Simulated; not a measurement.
# Filling a parabolic well with ω = 0.412 hartree*, 31 to 37 electrons, part 2 of 2

a radial solver, non-relativistic spin-polarised Kohn-Sham, r2SCAN, spherically averaged shells.

## (8) Electron number 37

Trying: add 2p up. The run's settings:

```ini
kind = parabolic
xc = R2SCAN
omega = 0.412  # hartree
z = 0  # e
electrons = 37
background = 0  # e
configuration = 1s2 1p6 1d10 2s2 1f14 2p(up 1, down 0) 1g(up 2, down 0)
```

From the run's result record (rounded, not every field):

```text
{
  "status": "converged",
  "energy_total [hartree]": 206.722113,
  "energy_kinetic [hartree]": 11.58965,
  "energy_external [hartree]": 73.04024,
  "energy_hartree [hartree]": 132.396,
  "energy_xc [hartree]": -10.30381,
  "energy_background [hartree]": 0.0,
  "orbitals [level, occupation, hartree, mean radius in bohr]": [
    ["1s up", 1, 8.74925, 3.32239],
    ["1p up", 3, 8.87374, 4.16759],
    ["1d up", 5, 9.01386, 4.70251],
    ["2s up", 1, 9.04355, 3.95257],
    ["1f up", 7, 9.17202, 5.06925],
    ["2p up", 1, 9.23437, 4.19844],
    ["1g up", 2, 9.3498, 5.35101],
    ["1s down", 1, 8.76507, 3.38318],
    ["1p down", 3, 8.88521, 4.17342],
    ["1d down", 5, 9.02559, 4.66739],
    ["2s down", 1, 9.06402, 3.81262],
    ["1f down", 7, 9.18709, 5.03247]
  ],
  "r2_mean [bohr^2]": 23.25927,
  "mag [bohr magneton]": 3,
  "err": 3.8e-07
}
```

Trying: add 2p down. Changed: configuration = 1s2 1p6 1d10 2s2 1f14 2p(up 0, down 1) 1g(up 2, down 0).

Result:

```text
{
  "status": "converged",
  "energy_total [hartree]": 206.729011,
  "energy_kinetic [hartree]": 11.59132,
  "energy_external [hartree]": 73.04346,
  "energy_hartree [hartree]": 132.3925,
  "energy_xc [hartree]": -10.29832,
  "energy_background [hartree]": 0.0,
  "orbitals [level, occupation, hartree, mean radius in bohr]": [
    ["1s up", 1, 8.76491, 3.43768],
    ["1p up", 3, 8.88067, 4.22877],
    ["1d up", 5, 9.01658, 4.70642],
    ["2s up", 1, 9.0555, 3.78786],
    ["1f up", 7, 9.17443, 5.05682],
    ["1g up", 2, 9.35301, 5.33924],
    ["1s down", 1, 8.74854, 3.27446],
    ["1p down", 3, 8.87736, 4.11091],
    ["1d down", 5, 9.02224, 4.66247],
    ["2s down", 1, 9.0521, 3.97055],
    ["1f down", 7, 9.18417, 5.04553],
    ["2p down", 1, 9.24124, 4.23348]
  ],
  "r2_mean [bohr^2]": 23.26029,
  "mag [bohr magneton]": 1,
  "err": 2.8e-07
}
```

Trying: add 1g up. Changed: configuration = 1s2 1p6 1d10 2s2 1f14 1g(up 3, down 0).

Result:

```text
{
  "status": "converged",
  "energy_total [hartree]": 206.837335,
  "energy_kinetic [hartree]": 11.71506,
  "energy_external [hartree]": 73.12052,
  "energy_hartree [hartree]": 132.3197,
  "energy_xc [hartree]": -10.31796,
  "energy_background [hartree]": 0.0,
  "orbitals [level, occupation, hartree, mean radius in bohr]": [
    ["1s up", 1, 8.74528, 3.2794],
    ["1p up", 3, 8.87215, 4.16469],
    ["1d up", 5, 9.01212, 4.69257],
    ["2s up", 1, 9.03494, 3.90113],
    ["1f up", 7, 9.17071, 5.05811],
    ["1g up", 3, 9.34902, 5.34295],
    ["1s down", 1, 8.74335, 3.20422],
    ["1p down", 3, 8.87733, 4.07408],
    ["1d down", 5, 9.02486, 4.62906],
    ["2s down", 1, 9.04811, 3.93129],
    ["1f down", 7, 9.18929, 5.0202]
  ],
  "r2_mean [bohr^2]": 23.28483,
  "mag [bohr magneton]": 3,
  "err": 5.7e-07
}
```

Trying: move 1g up to 2p up. Changed: configuration = 1s2 1p6 1d10 2s2 1f14 2p(up 2, down 0) 1g(up 1, down 0).

Result:

```text
{
  "status": "converged",
  "energy_total [hartree]": 206.60772,
  "energy_kinetic [hartree]": 11.47101,
  "energy_external [hartree]": 72.96162,
  "energy_hartree [hartree]": 132.4796,
  "energy_xc [hartree]": -10.30448,
  "energy_background [hartree]": 0.0,
  "orbitals [level, occupation, hartree, mean radius in bohr]": [
    ["1s up", 1, 8.75748, 3.39442],
    ["1p up", 3, 8.87706, 4.18756],
    ["1d up", 5, 9.01598, 4.71637],
    ["2s up", 1, 9.05452, 3.97254],
    ["1f up", 7, 9.17334, 5.08064],
    ["2p up", 2, 9.23774, 4.21187],
    ["1g up", 1, 9.35053, 5.35889],
    ["1s down", 1, 8.78293, 3.55387],
    ["1p down", 3, 8.89156, 4.26004],
    ["1d down", 5, 9.02595, 4.70105],
    ["2s down", 1, 9.08044, 3.69623],
    ["1f down", 7, 9.18488, 5.04332]
  ],
  "r2_mean [bohr^2]": 23.23423,
  "mag [bohr magneton]": 3,
  "err": 3.6e-07
}
```

Trying: move 1g up to 2p down. Changed: configuration = 1s2 1p6 1d10 2s2 1f14 2p(up 1, down 1) 1g(up 1, down 0).

Result:

```text
{
  "status": "converged",
  "energy_total [hartree]": 206.631281,
  "energy_kinetic [hartree]": 11.46223,
  "energy_external [hartree]": 72.96803,
  "energy_hartree [hartree]": 132.4759,
  "energy_xc [hartree]": -10.27486,
  "energy_background [hartree]": 0.0,
  "orbitals [level, occupation, hartree, mean radius in bohr]": [
    ["1s up", 1, 8.76773, 3.46786],
    ["1p up", 3, 8.88226, 4.23375],
    ["1d up", 5, 9.01825, 4.71807],
    ["2s up", 1, 9.06273, 3.84841],
    ["1f up", 7, 9.17564, 5.06898],
    ["2p up", 1, 9.25562, 4.21147],
    ["1g up", 1, 9.35372, 5.34782],
    ["1s down", 1, 8.768, 3.44185],
    ["1p down", 3, 8.88457, 4.20752],
    ["1d down", 5, 9.0227, 4.69955],
    ["2s down", 1, 9.06689, 3.85955],
    ["1f down", 7, 9.18187, 5.05755],
    ["2p down", 1, 9.25916, 4.22658]
  ],
  "r2_mean [bohr^2]": 23.23627,
  "mag [bohr magneton]": 1,
  "err": 9.5e-07
}
```

Trying: move 2p up to 2p down: the same state as a run above.

Trying: move 1g up to 2p up. Changed: configuration = 1s2 1p6 1d10 2s2 1f14 2p(up 3, down 0).

Result:

```text
{
  "status": "converged",
  "energy_total [hartree]": 206.497324,
  "energy_kinetic [hartree]": 11.35592,
  "energy_external [hartree]": 72.88484,
  "energy_hartree [hartree]": 132.5707,
  "energy_xc [hartree]": -10.31415,
  "energy_background [hartree]": 0.0,
  "orbitals [level, occupation, hartree, mean radius in bohr]": [
    ["1s up", 1, 8.76697, 3.46873],
    ["1p up", 3, 8.88151, 4.21777],
    ["1d up", 5, 9.01843, 4.73269],
    ["2s up", 1, 9.06511, 3.9741],
    ["1f up", 7, 9.17475, 5.09226],
    ["2p up", 3, 9.24346, 4.22633],
    ["1s down", 1, 8.7976, 3.71367],
    ["1p down", 3, 8.89669, 4.3363],
    ["1d down", 5, 9.02604, 4.73224],
    ["2s down", 1, 9.09766, 3.59302],
    ["1f down", 7, 9.18263, 5.054]
  ],
  "r2_mean [bohr^2]": 23.20978,
  "mag [bohr magneton]": 3,
  "err": 8.2e-07
}
```

Trying: move 1g up to 2p down. Changed: configuration = 1s2 1p6 1d10 2s2 1f14 2p(up 2, down 1).

Result:

```text
{
  "status": "converged",
  "energy_total [hartree]": 206.533859,
  "energy_kinetic [hartree]": 11.34015,
  "energy_external [hartree]": 72.89415,
  "energy_hartree [hartree]": 132.5667,
  "energy_xc [hartree]": -10.2671,
  "energy_background [hartree]": 0.0,
  "orbitals [level, occupation, hartree, mean radius in bohr]": [
    ["1s up", 1, 8.77442, 3.5286],
    ["1p up", 3, 8.88531, 4.25191],
    ["1d up", 5, 9.02033, 4.73298],
    ["2s up", 1, 9.07296, 3.87984],
    ["1f up", 7, 9.17694, 5.08144],
    ["2p up", 2, 9.25822, 4.22332],
    ["1s down", 1, 8.78408, 3.60188],
    ["1p down", 3, 8.8903, 4.29139],
    ["1d down", 5, 9.0228, 4.73215],
    ["2s down", 1, 9.08226, 3.75222],
    ["1f down", 7, 9.17956, 5.06833],
    ["2p down", 1, 9.27649, 4.2311]
  ],
  "r2_mean [bohr^2]": 23.21275,
  "mag [bohr magneton]": 1,
  "err": 8.8e-07
}
```

| candidate | configuration | above the lowest (hartree*) |
| --- | --- | --- |
| add 2p up | 1s2 1p6 1d10 2s2 1f14 2p(up 1, down 0) 1g(up 2, down 0) | 0.225 |
| add 2p down | 1s2 1p6 1d10 2s2 1f14 2p(up 0, down 1) 1g(up 2, down 0) | 0.232 |
| add 1g up | 1s2 1p6 1d10 2s2 1f14 1g(up 3, down 0) | 0.340 |
| move 1g up to 2p up | 1s2 1p6 1d10 2s2 1f14 2p(up 2, down 0) 1g(up 1, down 0) | 0.110 |
| move 1g up to 2p down | 1s2 1p6 1d10 2s2 1f14 2p(up 1, down 1) 1g(up 1, down 0) | 0.134 |
| move 2p up to 2p down | 1s2 1p6 1d10 2s2 1f14 2p(up 0, down 1) 1g(up 2, down 0) | 0.232 |
| move 1g up to 2p up | 1s2 1p6 1d10 2s2 1f14 2p(up 3, down 0) | lowest |
| move 1g up to 2p down | 1s2 1p6 1d10 2s2 1f14 2p(up 2, down 1) | 0.0365 |

Lowest: 1s2 1p6 1d10 2s2 1f14 2p(up 3, down 0).

## (9) The series side by side

| N | configuration | unpaired | chemical potential (hartree*) | addition energy (hartree*) | rms radius (bohr*) |
| --- | --- | --- | --- | --- | --- |
| 31 | 1s2 1p6 1d10 2s2 1f(up 7, down 4) | 3 | 8.132 | 0.163 | 4.56 |
| 32 | 1s2 1p6 1d10 2s2 1f(up 7, down 5) | 2 | 8.296 | 0.163 | 4.61 |
| 33 | 1s2 1p6 1d10 2s2 1f(up 7, down 6) | 1 | 8.458 | 0.162 | 4.65 |
| 34 | 1s2 1p6 1d10 2s2 1f14 | 0 | 8.620 | - | 4.69 |
| 37 | 1s2 1p6 1d10 2s2 1f14 2p(up 3, down 0) | 3 | - | - | 4.82 |

Chemical potential E(N) - E(N-1); addition energy E(N+1) + E(N-1) - 2E(N).

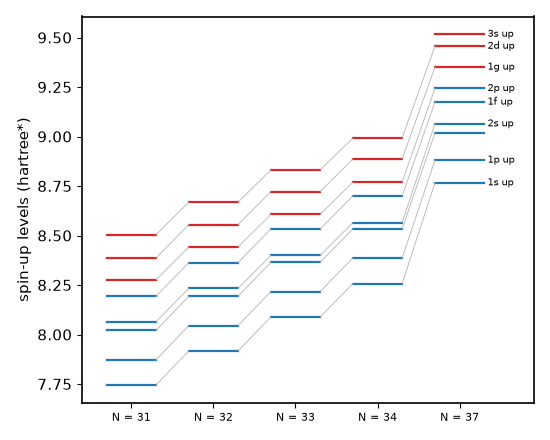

Spin-up levels of the kept configurations; wholly or partly filled blue, empty red.

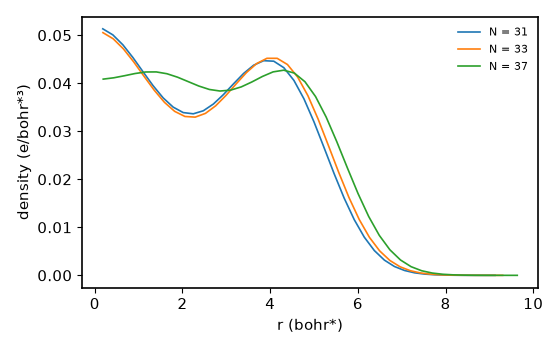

Electron densities along the radius.

## (10) What came out

What follows sums up all 2 parts.

| quantity | value |
| --- | --- |
| closed shells at N | 34 |
| most unpaired electrons | 3 at N = 31 and 37 |
| configuration at N = 37 | 1s2 1p6 1d10 2s2 1f14 2p(up 3, down 0) |

In words: Shells close at N = 34. Among the lowest states kept at each count, up to 3 electrons are unpaired (N = 31), since exchange favours parallel spins. Only a few candidates are tried at each count, so a lower state may have been missed.
